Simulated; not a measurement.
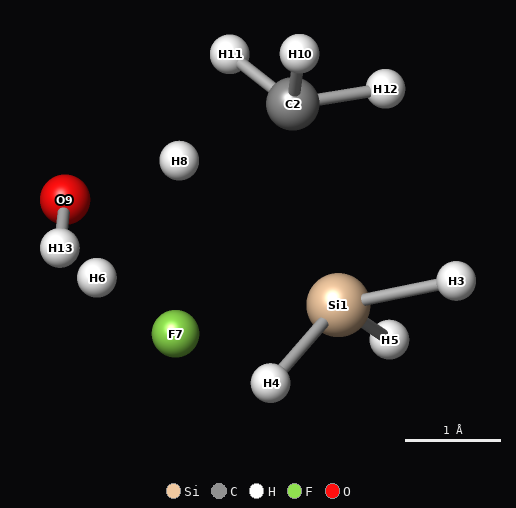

*The structure as given in the input (ball-and-stick view, seen at a tilt; atoms are numbered from 1 in the order of the input).*

**Geometry relaxation, with input and output: CH9FOSi**

System: CH9FOSi.
Method: UKS BHLYP-D4/6-31G*.

The input holds or restrains some coordinates. It belongs to a series of runs on one base structure; here: pulled along the bonds that form and break, towards end A. Figures and captions count atoms from 1; the log counts them from 0 in places.

The input
```yaml
crystal:
  periodic: [false, false, false]
  atoms:
    - { symbol: Si, position_ang: [-0.1087, 1.3151, -0.0027] }
    - { symbol: C, position_ang: [1.1695, -0.4075, -0.3451] }
    - { symbol: H, position_ang: [0.4696, 2.0052, -1.1933] }
    - { symbol: H, position_ang: [-1.4879, 1.1869, -0.4787] }
    - { symbol: H, position_ang: [0.424, 2.1031, 1.0913] }
    - { symbol: H, position_ang: [-1.1874, -0.7609, 1.0892] }
    - { symbol: F, position_ang: [-0.9088, 0.318, 1.5406] }
    - { symbol: H, position_ang: [-0.0977, -0.9798, -0.1945] }
    - { symbol: O, position_ang: [-1.1219, -1.6447, 0.1772] }
    - { symbol: H, position_ang: [1.2316, -0.7992, -1.36] }
    - { symbol: H, position_ang: [1.4463, -1.1672, 0.3901] }
    - { symbol: H, position_ang: [2.0085, 0.2843, -0.2833] }
    - { symbol: H, position_ang: [-1.8371, -1.4533, -0.431] }
magnetization:
  spin_polarized: true
basis:
  gaussian: { orbitals: "6-31G*" }
hamiltonian:
  xc: { name: BHLYP }
  dispersion: d4
relax:
  f_tol: 0.15
  max_steps: 25
  restrain:
    - { distance: [0, 6], at: 2.98, k: 30.0 }
    - { distance: [5, 8], at: 2.27, k: 30.0 }
    - { distance: [7, 1], at: 2.37, k: 30.0 }
    - { distance: [0, 1], at: 1.87, k: 30.0 }
    - { distance: [5, 6], at: 0.88, k: 30.0 }
    - { distance: [7, 8], at: 0.97, k: 30.0 }
```

Run on 2 threads of Intel Xeon @ 2.50GHz (Skylake/Cascade Lake), 16 GiB of memory available, shared host.

Command:
```bash
dft run input.yaml --threads 2 --pin off --max-ram 3072MiB --backend cpu --events-out ev --progress --plain --runs-dir out
```

Log
```
The last accepted step is kept in [file] (removed where the run ends without a failure and the disk answers)
Engine: dft, x86_64-unknown-linux-gnu
Functional definition: BHLYP
  parameter a = 0.5
  exchange = (1 - a)*b88_x + a*exact_x
  correlation = lyp_c
916 factors; integrals over basis functions are off by at most 6.3e-4 eV
mean field evaluation 1: about -13814.9593 eV, gradient 3.4e1 eV
mean field evaluation 2: about -13815.3859 eV, gradient 3.3e1 eV
mean field evaluation 4: about -13818.9437 eV, gradient 1.3e0 eV
mean field evaluation 8: about -13818.9919 eV, gradient 2.7e-2 eV
mean field -13818.99189779 eV, -507.8385853945 hartree, gradient 3.3e-5 eV, S^2 0.000000; 0 other end points of the search recorded, 0 dependent functions left out
the calculation of the forces begins
reference -13818.99204491 eV, -507.8385908011 hartree; 23, 23 occupied and 59, 59 virtual orbitals, 916 factors
relax step   1: F+E_penalty+E_count = -13819.23218328 eV  Δ(F+E_penalty+E_count) = +0.000e0 eV  max|allowed force component| = 2.117e0 eV/Å  E_restraint = 47.72860054 eV  max|allowed force component, restraints' pulls added| = 3.590e1 eV/Å  Δτ_max = 0.0000 Å  (28 SCF iters, accepted)
  distance Si 0 - F 6 = 2.0040 Å
  distance H 5 - O 8 = 1.2717 Å
  distance H 7 - C 1 = 1.3986 Å
  distance Si 0 - C 1 = 2.1722 Å
  distance H 5 - F 6 = 1.2023 Å
  distance H 7 - O 8 = 1.2764 Å
these checks for a lower state are left out or cut short: starts, cluster_reference, orbital_swaps, neighbouring_geometries, increment
916 factors; integrals over basis functions are off by at most 7.0e-4 eV
mean field evaluation 16: about -13818.0888 eV, gradient 1.4e1 eV
mean field -13819.77391682 eV, -507.8673240641 hartree, gradient 9.0e-6 eV, S^2 0.000000; 0 other end points of the search recorded, 0 dependent functions left out
[... from here on the field's lines of each further geometry are left out, up to the last ...]
relax step   2: F+E_penalty+E_count = -13820.01089982 eV  Δ(F+E_penalty+E_count) = -7.787e-1 eV  max|allowed force component| = 2.892e0 eV/Å  E_restraint = 22.55555628 eV  max|allowed force component, restraints' pulls added| = 2.364e1 eV/Å  Δτ_max = 0.1948 Å  (34 SCF iters, accepted)
relax step   3: F+E_penalty+E_count = -13819.86323328 eV  Δ(F+E_penalty+E_count) = +1.477e-1 eV  max|allowed force component| = 5.733e0 eV/Å  E_restraint = 7.09427141 eV  max|allowed force component, restraints' pulls added| = 1.321e1 eV/Å  Δτ_max = 0.1948 Å  (31 SCF iters, accepted)
relax step   4: F+E_penalty+E_count = -13820.42609795 eV  Δ(F+E_penalty+E_count) = -5.629e-1 eV  max|allowed force component| = 3.411e0 eV/Å  E_restraint = 1.38852872 eV  max|allowed force component, restraints' pulls added| = 5.475e0 eV/Å  Δτ_max = 0.1948 Å  (29 SCF iters, accepted)
relax step   5: F+E_penalty+E_count = -13821.15960807 eV  Δ(F+E_penalty+E_count) = -7.335e-1 eV  max|allowed force component| = 1.565e0 eV/Å  E_restraint = 0.03362093 eV  max|allowed force component, restraints' pulls added| = 1.024e0 eV/Å  Δτ_max = 0.1946 Å  (28 SCF iters, accepted)
relax step   6: F+E_penalty+E_count = -13821.41375226 eV  Δ(F+E_penalty+E_count) = -2.541e-1 eV  max|allowed force component| = 1.004e0 eV/Å  E_restraint = 0.02356950 eV  max|allowed force component, restraints' pulls added| = 7.896e-1 eV/Å  Δτ_max = 0.1999 Å  (30 SCF iters, accepted)
relax step   7: F+E_penalty+E_count = -13821.49167551 eV  Δ(F+E_penalty+E_count) = -7.792e-2 eV  max|allowed force component| = 7.544e-1 eV/Å  E_restraint = 0.02327622 eV  max|allowed force component, restraints' pulls added| = 5.603e-1 eV/Å  Δτ_max = 0.2000 Å  (30 SCF iters, accepted)
relax step   8: F+E_penalty+E_count = -13821.54565194 eV  Δ(F+E_penalty+E_count) = -5.398e-2 eV  max|allowed force component| = 7.696e-1 eV/Å  E_restraint = 0.02150638 eV  max|allowed force component, restraints' pulls added| = 4.324e-1 eV/Å  Δτ_max = 0.1552 Å  (29 SCF iters, accepted)
relax step   9: F+E_penalty+E_count = -13821.55839108 eV  Δ(F+E_penalty+E_count) = -1.274e-2 eV  max|allowed force component| = 5.828e-1 eV/Å  E_restraint = 0.02872261 eV  max|allowed force component, restraints' pulls added| = 5.491e-1 eV/Å  Δτ_max = 0.1482 Å  (28 SCF iters, accepted)
relax step  10: F+E_penalty+E_count = -13821.54007343 eV  Δ(F+E_penalty+E_count) = +1.832e-2 eV  max|allowed force component| = 1.052e0 eV/Å  E_restraint = 0.03462442 eV  max|allowed force component, restraints' pulls added| = 1.276e0 eV/Å  Δτ_max = 0.1268 Å  (29 SCF iters, rejected (line search))
the calculation of the forces begins
reference -13821.34540004 eV, -507.9250750072 hartree; 23, 23 occupied and 59, 59 virtual orbitals, 916 factors
relax step  11: F+E_penalty+E_count = -13821.56290523 eV  Δ(F+E_penalty+E_count) = -4.514e-3 eV  max|allowed force component| = 9.110e-1 eV/Å  E_restraint = 0.01939122 eV  max|allowed force component, restraints' pulls added| = 9.762e-2 eV/Å  Δτ_max = 0.0634 Å  (30 SCF iters, accepted)
  distance Si 0 - F 6 = 2.9828 Å
  distance H 5 - O 8 = 2.2573 Å
  distance H 7 - C 1 = 2.3754 Å
  distance Si 0 - C 1 = 1.8749 Å
  distance H 5 - F 6 = 0.9122 Å
  distance H 7 - O 8 = 0.9644 Å
916 factors; integrals over basis functions are off by at most 7.2e-4 eV
mean field evaluation 96: about -13821.3452 eV, gradient 1.4e-2 eV
```

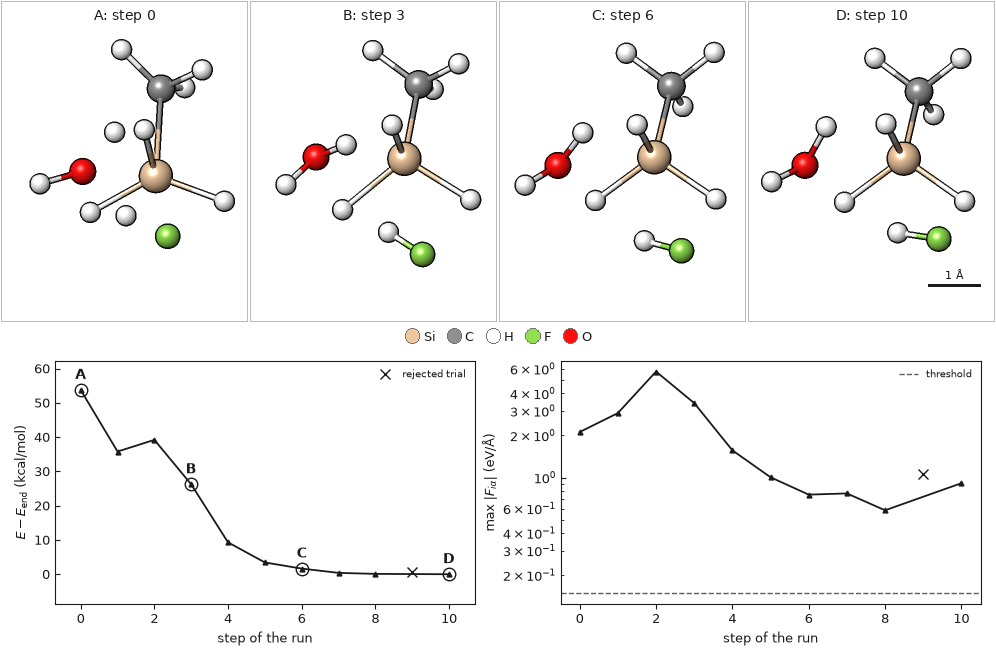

*Frames of the restrained relaxation (ball-and-stick view, seen at a tilt) above the curves, on which the letters mark them (the first geometry is step 0 here and step 1 in the log).*

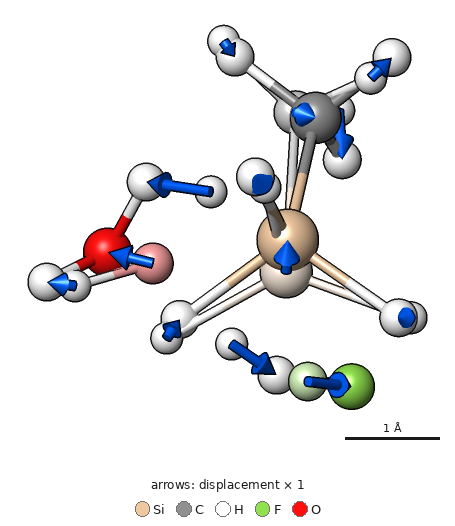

*Start (faint) and end (solid) with the displacements as blue arrows, at true length (ball-and-stick view, seen at a tilt). The two geometries are laid on each other by the best rigid fit.*

The largest move after the best rigid fit is that of H8, 0.84 Å. By element the largest moves are H 0.84 Å, F 0.76 Å, O 0.51 Å, Si 0.42 Å, C 0.35 Å. Among the contacts that change: H8–O9 1.276 → 0.964 Å, Si1–C2 2.172 → 1.875 Å, H6–F7 1.202 → 0.912 Å, Si1–H5 1.450 → 1.471 Å. New bonds form: H6–F7 (1.20 → 0.91 Å), H8–O9 (1.28 → 0.96 Å). Among the angles that change: Si1–C2–H12 86.6° → 109.6°, H4–Si1–H5 129.7° → 110.0°, C2–Si1–H3 90.7° → 108.5°. The energy falls by 53.7 kcal/mol in 10 geometry steps. Largest force component: 2.1 eV/Å at the start, 0.91 eV/Å at the end. The line search rejected the trial step at point 9 (counted from 0) and went back. (Atoms are counted from 1 in the order of the input.)

```
mean field -13821.34525030 eV, -507.9250695042 hartree, gradient 1.2e-5 eV, S^2 0.000000; 1 other end points of the search recorded, 0 dependent functions left out
the calculation of the forces begins
reference -13821.34540004 eV, -507.9250750072 hartree; 23, 23 occupied and 59, 59 virtual orbitals, 916 factors
Total energy: -13821.56305498 eV, -507.9330736784 hartree
Atom 0 at     0.178429     1.418255    -0.319893 Å, force    -0.053577     0.158776    -0.091202 eV/Å
Atom 1 at     1.285334    -0.094067    -0.266156 Å, force     0.198633    -0.020685     0.014332 eV/Å
Atom 2 at     0.530402     2.216971    -1.517543 Å, force     0.006956     0.005462     0.001432 eV/Å
Atom 3 at    -1.242305     1.039278    -0.474500 Å, force    -0.008750    -0.007843     0.002742 eV/Å
Atom 4 at     0.346384     2.270982     0.867077 Å, force     0.008972     0.001498    -0.009853 eV/Å
Atom 5 at    -1.148342    -0.673489     1.714538 Å, force    -0.526370    -0.911047    -0.765271 eV/Å
Atom 6 at    -0.689472    -0.014877     2.147940 Å, force     0.452183     0.636267     0.536926 eV/Å
Atom 7 at    -0.503492    -1.638299    -0.507044 Å, force    -0.370501    -0.184201     0.088938 eV/Å
Atom 8 at    -1.365442    -1.903751    -0.165565 Å, force     0.230263     0.342198     0.173861 eV/Å
Atom 9 at     1.198731    -0.703333    -1.165979 Å, force    -0.003247     0.015410     0.008145 eV/Å
Atom 10 at     1.081730    -0.696725     0.612965 Å, force    -0.000161     0.017217    -0.007406 eV/Å
Atom 11 at     2.326660     0.216505    -0.210482 Å, force    -0.002176    -0.008806     0.002357 eV/Å
Atom 12 at    -1.998617    -1.437451    -0.715557 Å, force     0.067776    -0.044247     0.044997 eV/Å
Dipole moment:    -0.020389    -0.135445    -0.421323 e Å
```

Trajectory as extended XYZ (Å, eV, eV/Å), 8 of the 11 frames kept, from step=1 to step=11
```
13
Properties=species:S:1:pos:R:3:forces:R:3 step=1 energy=-13819.23218
Si   -0.1087    1.3151   -0.0027    0.5937  -1.3800  -0.2494
C     1.1695   -0.4075   -0.3451   -0.0649   0.9070   0.0303
H     0.4696    2.0052   -1.1933    0.1913  -0.0629  -0.0705
H    -1.4879    1.1869   -0.4787   -0.2193   0.1034  -0.0473
H     0.4240    2.1031    1.0913    0.0569   0.3565   0.2142
H    -1.1874   -0.7609    1.0892    0.2416   0.1793  -0.7200
F    -0.9088    0.3180    1.5406   -0.1018  -1.4076  -0.4486
H    -0.0977   -0.9798   -0.1945   -2.1165  -0.9466   0.5775
O    -1.1219   -1.6447    0.1772    1.6985   2.0444   0.8454
H     1.2316   -0.7992   -1.3600    0.0642  -0.0239   0.0700
H     1.4463   -1.1672    0.3901   -0.1416  -0.0018  -0.1083
H     2.0085    0.2843   -0.2833   -0.1226   0.1882   0.0404
H    -1.8371   -1.4533   -0.4310   -0.0796   0.0440  -0.1338
13
Properties=species:S:1:pos:R:3:forces:R:3 step=2 energy=-13820.01090
Si   -0.0175    1.3252   -0.1129   -0.0178  -1.8985   1.2139
C     1.2513   -0.3207   -0.3528   -2.7966  -1.4524   0.1481
H     0.4834    2.0166   -1.2163    0.8185   1.0678  -1.6223
H    -1.4769    1.1885   -0.4791    0.6408   0.0087   0.2852
H     0.4236    2.1013    1.0824   -0.2789  -0.2112  -0.4079
H    -1.1954   -0.6606    1.2013    0.3682   1.4280   1.1434
F    -0.9729    0.2284    1.6688   -0.5758  -2.1564  -0.7397
H    -0.2750   -1.0577   -0.1733   -2.8915  -2.6102   0.3859
O    -1.1002   -1.7347    0.0805    2.6060   2.4157   0.1233
H     1.2373   -0.7899   -1.3553    0.0521   0.5862   0.4737
H     1.4452   -1.1511    0.3822   -0.5289   1.1242  -0.4854
H     2.0419    0.3104   -0.2823    2.8578   1.6438  -0.0329
H    -1.8449   -1.4558   -0.4434   -0.2539   0.0543  -0.4852
13
Properties=species:S:1:pos:R:3:forces:R:3 step=4 energy=-13820.42610
Si    0.1432    1.3206   -0.2612   -1.5619  -1.1033   2.7506
C     1.3543   -0.1811   -0.3765   -3.4111  -3.3779   0.1772
H     0.5305    2.0934   -1.3218    0.8579   1.5384  -2.0913
H    -1.4073    1.1817   -0.4633    1.4425  -0.2739   0.2145
H     0.4111    2.0777    1.0395   -0.1600  -0.4602  -0.9479
H    -1.2517   -0.5323    1.4356   -0.5851  -2.6466  -1.5380
F    -1.1160    0.1535    1.9776    0.4354   2.1366   1.7807
H    -0.5213   -1.2558   -0.1625    2.3177   1.2868  -0.1673
O    -1.1205   -1.9524   -0.1365   -2.1268  -0.5373   0.2607
H     1.2499   -0.7433   -1.3365    0.4794   1.0632   0.4382
H     1.4179   -1.0657    0.3585   -0.3324   1.9539  -0.5892
H     2.1994    0.3756   -0.2931    3.0176   1.1202  -0.1558
H    -1.8894   -1.4719   -0.4601   -0.3733  -0.6997  -0.1326
13
Properties=species:S:1:pos:R:3:forces:R:3 step=5 energy=-13821.15961
Si    0.1847    1.3231   -0.2597   -0.2250   0.1836   0.1078
C     1.3797   -0.1207   -0.3983   -0.9582  -1.5654   0.4855
H     0.5469    2.1643   -1.3864    0.1043   0.4101  -0.4250
H    -1.2698    1.0462   -0.4386    0.2738  -0.2238   0.1082
H     0.4235    2.0677    0.9829   -0.0405   0.0171   0.0163
H    -1.2297   -0.5294    1.5281   -0.3049  -0.6956  -0.1532
F    -1.1690    0.1562    2.1350    0.1200   0.2839   0.2493
H    -0.6007   -1.3549   -0.1262    0.6395  -0.3203  -0.1738
O    -1.2710   -2.0344   -0.1644   -0.6530   1.1635   0.0407
H     1.3056   -0.6449   -1.3639    0.1562   0.3865   0.3367
H     1.3575   -0.9188    0.3920   -0.0234   0.9495  -0.6287
H     2.3247    0.3670   -0.3209    0.8632   0.1080  -0.0848
H    -1.9822   -1.5214   -0.5800    0.0479  -0.6970   0.1210
13
Properties=species:S:1:pos:R:3:forces:R:3 step=7 energy=-13821.49168
Si    0.1826    1.3675   -0.3106    0.3825   0.5402   0.0446
C     1.3835   -0.0715   -0.3395    0.0039  -0.6300   0.1338
H     0.4996    2.2140   -1.4819   -0.0745   0.0470  -0.0549
H    -1.2288    0.9528   -0.4420    0.0731  -0.0966  -0.0510
H     0.3767    2.1763    0.9000   -0.0910   0.0695   0.0240
H    -1.3085   -0.6781    1.7560   -0.2519  -0.7544  -0.5650
F    -0.9486    0.0767    2.1312    0.2771   0.4497   0.3359
H    -0.5097   -1.4990   -0.4029   -0.3342  -0.2587  -0.0179
O    -1.3353   -1.9163   -0.1327    0.1518   0.3705   0.2981
H     1.2817   -0.6059   -1.2860    0.0435  -0.1028   0.0807
H     1.1840   -0.7637    0.4870    0.0679   0.1486  -0.2139
H     2.4410    0.1961   -0.2607   -0.3398   0.2589  -0.0002
H    -2.0181   -1.4489   -0.6182    0.0916  -0.0419  -0.0142
13
Properties=species:S:1:pos:R:3:forces:R:3 step=8 energy=-13821.54565
Si    0.1875    1.4027   -0.3215    0.1122   0.3162   0.0544
C     1.3321   -0.0783   -0.2974    0.2119  -0.3883   0.0594
H     0.5201    2.2285   -1.5037   -0.0053   0.0122  -0.0458
H    -1.2234    0.9956   -0.4686   -0.0149  -0.0358  -0.0312
H     0.3606    2.2354    0.8767   -0.0409   0.0478   0.0168
H    -1.2299   -0.6898    1.7564   -0.3570  -0.7696  -0.6315
F    -0.8019    0.0257    2.1344    0.3470   0.4984   0.3840
H    -0.5164   -1.5607   -0.4560   -0.3334  -0.2220   0.0499
O    -1.3575   -1.9110   -0.1414    0.1888   0.3529   0.2026
H     1.2405   -0.6433   -1.2261    0.0223  -0.0517   0.0338
H     1.1230   -0.7380    0.5480    0.0210   0.1745  -0.1343
H     2.3851    0.2027   -0.2237   -0.2209   0.1066   0.0048
H    -2.0196   -1.4695   -0.6773    0.0692  -0.0411   0.0370
13
Properties=species:S:1:pos:R:3:forces:R:3 step=10 energy=-13821.54007 accepted=F
Si    0.1813    1.4224   -0.3168   -0.0922   0.0696  -0.0857
C     1.2818   -0.0961   -0.2700    0.2323   0.0133   0.0411
H     0.5400    2.2214   -1.5121    0.0007   0.0178  -0.0081
H    -1.2381    1.0373   -0.4751    0.0065   0.0398  -0.0015
H     0.3462    2.2777    0.8698    0.0178  -0.0150  -0.0136
H    -1.1932   -0.6658    1.7724   -0.1046  -0.3529  -0.4743
F    -0.6759   -0.0058    2.1596    0.0855   0.1229   0.2243
H    -0.4909   -1.6524   -0.5660   -1.0519  -0.3887   0.6947
O    -1.3481   -1.8667   -0.1347    0.6560   0.7015  -0.8228
H     1.1830   -0.7055   -1.1693    0.0109   0.0370   0.0141
H     1.0814   -0.6971    0.6107   -0.0289   0.0206  -0.0162
H     2.3253    0.2081   -0.2230    0.0099  -0.0122  -0.0139
H    -1.9927   -1.4774   -0.7456    0.2580  -0.2538   0.4618
13
Properties=species:S:1:pos:R:3:forces:R:3 step=11 energy=-13821.56291
Si    0.1784    1.4183   -0.3199   -0.0536   0.1588  -0.0912
C     1.2853   -0.0941   -0.2662    0.1986  -0.0207   0.0143
H     0.5304    2.2170   -1.5175    0.0070   0.0055   0.0014
H    -1.2423    1.0393   -0.4745   -0.0088  -0.0078   0.0027
H     0.3464    2.2710    0.8671    0.0090   0.0015  -0.0099
H    -1.1483   -0.6735    1.7145   -0.5264  -0.9110  -0.7653
F    -0.6895   -0.0149    2.1479    0.4522   0.6363   0.5369
H    -0.5035   -1.6383   -0.5070   -0.3705  -0.1842   0.0889
O    -1.3654   -1.9038   -0.1656    0.2303   0.3422   0.1739
H     1.1987   -0.7033   -1.1660   -0.0032   0.0154   0.0081
H     1.0817   -0.6967    0.6130   -0.0002   0.0172  -0.0074
H     2.3267    0.2165   -0.2105   -0.0022  -0.0088   0.0024
H    -1.9986   -1.4375   -0.7156    0.0678  -0.0442   0.0450
```

Summary

| quantity | value |
| --- | --- |
| outcome | converged under the restraints of the input |
| total energy | −13821.5631 eV |
| mean-field energy | −13821.3454 eV |
| largest force (length of the vector) at the end, held atoms and coordinates included | 1.301 eV/Å |
| wall time | 65 s (CPU time 2 min) |
| peak memory | 0.25 GiB |
